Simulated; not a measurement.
# What a change does: single-point calculation on C$_{2}$H$_{5}$BS

System: C$_{2}$H$_{5}$BS.
Method of run A: RKS wB97M-V/def2-TZVPP.

The geometry comes from this level: PBE0-D4/def2-TZVP. Text and figures count atoms from 1; the logs count them from 0 in places.

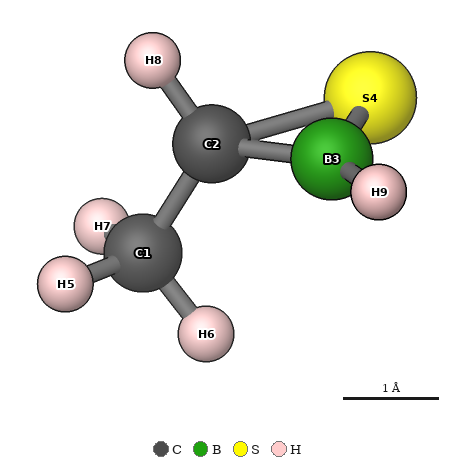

The structure (ball-and-stick view, seen at a tilt; atoms are numbered from 1 in the order of the input).

## The input, run A
```yaml
crystal:
  periodic: [false, false, false]
  atoms:
    - {symbol: C, position_ang: [-0.039609, 1.140377, -0.032515]}
    - {symbol: C, position_ang: [0.178429, -0.296874, -0.422719]}
    - {symbol: B, position_ang: [0.089832, -1.468783, 0.559529]}
    - {symbol: S, position_ang: [-1.323433, -1.425341, -0.452045]}
    - {symbol: H, position_ang: [0.926220, 1.610096, 0.179648]}
    - {symbol: H, position_ang: [-0.658497, 1.222370, 0.862726]}
    - {symbol: H, position_ang: [-0.520176, 1.709741, -0.832006]}
    - {symbol: H, position_ang: [0.778170, -0.423589, -1.322527]}
    - {symbol: H, position_ang: [0.569065, -2.067987, 1.459909]}
basis:
  gaussian: {orbitals: def2-TZVPP}
hamiltonian: {xc: {name: wB97M-V}}
```

Command:
```bash
dft run in.yaml --threads 2 --pin off --events-out ev --progress --plain --max-ram 4352MiB
```

Hardware: 2 threads of AMD EPYC, 23 GiB of memory available, shared host.

## Output (run A)
```
Functional definition: wB97M-V
  parameter omega = 0.3/bohr
  parameter cx = 0.15
  parameter cx01 = 1.007
  parameter cx10 = 0.259
  parameter css00 = 0.443
  parameter css04 = -1.437
  parameter css10 = -4.535
  parameter css20 = -3.390
  parameter css43 = 4.278
  parameter cos00 = 1.000
  parameter cos10 = 1.358
  parameter cos20 = 2.924
  parameter cos21 = -8.812
  parameter cos60 = -1.390
  parameter cos61 = 9.142
  parameter b = 6.0
  parameter c = 0.01
  gx(w, u) = 1 - cx + cx01*u + cx10*w
  gss(w, u) = css00 + css04*u^4 + css10*w + css20*w^2 + css43*w^4*u^3
  gos(w, u) = cos00 + cos10*w + (cos20 + cos21*u)*w^2 + (cos60 + cos61*u)*w^6
  exchange = spin_sum(e_x_unif_sr(omega)*gx(b97_w, b97_u_x)) + cx*exact_x_sr(omega) + exact_x_lr(omega)
  correlation = spin_sum(e_c_pw_mod_same_spin*gss(b97_w, b97_u_same))
      + integral(e_c_pw_mod_opposite_spin*gos(b97_w_opposite, b97_u_opposite)) + vv10(b, c)
1115 factors; their error is unknown
273 factors; integrals over basis functions are off by at most 1.0e-5 eV
mean field evaluation 1: about -13662.5081 eV, gradient 4.0e1 eV
mean field evaluation 2: about -13663.3445 eV, gradient 3.5e1 eV
mean field evaluation 4: about -13666.2009 eV, gradient 1.7e0 eV
mean field evaluation 8: about -13666.2033 eV, gradient 6.2e-2 eV
mean field evaluation 16: about -13666.2033 eV, gradient 5.4e-5 eV
mean field -13666.20334343 eV, -502.2237095857 hartree, gradient 5.4e-5 eV, S^2 0.000000; 0 other end points of the search recorded, 0 dependent functions left out
reference -13666.20339177 eV, -502.2237113621 hartree; 19, 19 occupied and 186, 186 virtual orbitals, 1115 factors
Total energy: -13666.20339177 eV, -502.2237113621 hartree
```

For run B the input was changed thus:
```diff
-    - {symbol: C, position_ang: [-0.039609, 1.140377, -0.032515]}
-    - {symbol: C, position_ang: [0.178429, -0.296874, -0.422719]}
-    - {symbol: B, position_ang: [0.089832, -1.468783, 0.559529]}
-    - {symbol: S, position_ang: [-1.323433, -1.425341, -0.452045]}
-    - {symbol: H, position_ang: [0.926220, 1.610096, 0.179648]}
-    - {symbol: H, position_ang: [-0.658497, 1.222370, 0.862726]}
-    - {symbol: H, position_ang: [-0.520176, 1.709741, -0.832006]}
-    - {symbol: H, position_ang: [0.778170, -0.423589, -1.322527]}
-    - {symbol: H, position_ang: [0.569065, -2.067987, 1.459909]}
+    - {symbol: C, position_ang: [0.097214, 0.653247, 0.300785]}
+    - {symbol: C, position_ang: [-0.014415, -0.305342, -0.671099]}
+    - {symbol: B, position_ang: [0.058941, -1.225494, 0.830473]}
+    - {symbol: S, position_ang: [-1.285972, -1.470232, -0.547402]}
+    - {symbol: H, position_ang: [1.018327, 1.217759, 0.401047]}
+    - {symbol: H, position_ang: [-0.768643, 0.989077, 0.853916]}
+    - {symbol: H, position_ang: [-0.431675, -0.978388, 1.888278]}
+    - {symbol: H, position_ang: [0.828683, -0.509529, -1.324946]}
+    - {symbol: H, position_ang: [1.076264, -1.845105, 0.771428]}
```

Predict how the results change.

With the same method and basis, run B lies 18.8 kcal/mol higher.

## Output (run B)
```
Functional definition: wB97M-V
  parameter omega = 0.3/bohr
  parameter cx = 0.15
  parameter cx01 = 1.007
  parameter cx10 = 0.259
  parameter css00 = 0.443
  parameter css04 = -1.437
  parameter css10 = -4.535
  parameter css20 = -3.390
  parameter css43 = 4.278
  parameter cos00 = 1.000
  parameter cos10 = 1.358
  parameter cos20 = 2.924
  parameter cos21 = -8.812
  parameter cos60 = -1.390
  parameter cos61 = 9.142
  parameter b = 6.0
  parameter c = 0.01
  gx(w, u) = 1 - cx + cx01*u + cx10*w
  gss(w, u) = css00 + css04*u^4 + css10*w + css20*w^2 + css43*w^4*u^3
  gos(w, u) = cos00 + cos10*w + (cos20 + cos21*u)*w^2 + (cos60 + cos61*u)*w^6
  exchange = spin_sum(e_x_unif_sr(omega)*gx(b97_w, b97_u_x)) + cx*exact_x_sr(omega) + exact_x_lr(omega)
  correlation = spin_sum(e_c_pw_mod_same_spin*gss(b97_w, b97_u_same))
      + integral(e_c_pw_mod_opposite_spin*gos(b97_w_opposite, b97_u_opposite)) + vv10(b, c)
1115 factors; their error is unknown
273 factors; integrals over basis functions are off by at most 1.3e-5 eV
mean field evaluation 1: about -13663.0550 eV, gradient 3.1e1 eV
mean field evaluation 2: about -13663.9847 eV, gradient 2.4e1 eV
mean field evaluation 4: about -13665.3849 eV, gradient 1.2e0 eV
mean field evaluation 8: about -13665.3954 eV, gradient 5.0e-2 eV
mean field evaluation 16: about -13665.3873 eV, gradient 1.6e-4 eV
mean field -13665.38728511 eV, -502.1937199956 hartree, gradient 4.4e-5 eV, S^2 0.000000; 0 other end points of the search recorded, 0 dependent functions left out
reference -13665.38733128 eV, -502.1937216923 hartree; 19, 19 occupied and 186, 186 virtual orbitals, 1115 factors
Total energy: -13665.38733128 eV, -502.1937216923 hartree
```

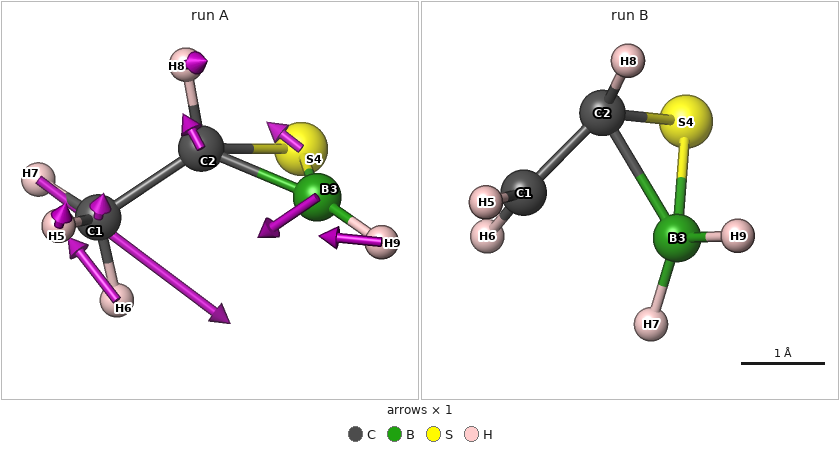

The two input geometries at one scale (ball-and-stick view, seen at a tilt). The pink arrows on the first give the shifts of the atoms after the best rigid fit, at true length. H7 moves most after the best rigid fit: 2.92 Å. By element the largest moves are H 2.92 Å, B 0.95 Å, S 0.54 Å, C 0.50 Å. Among the contacts that change: B3–H7 3.523 → 1.192 Å, C1–H7 1.093 → 2.337 Å, C2–B3 1.532 → 1.763 Å, B3–S4 1.739 → 1.941 Å.

## The two runs side by side

```csv
quantity,run A,run B
outcome,converged,converged
total energy (hartree),−502.223711,−502.193722
basis functions,205,205
wall time (shared host),6.5 s,7.5 s
```
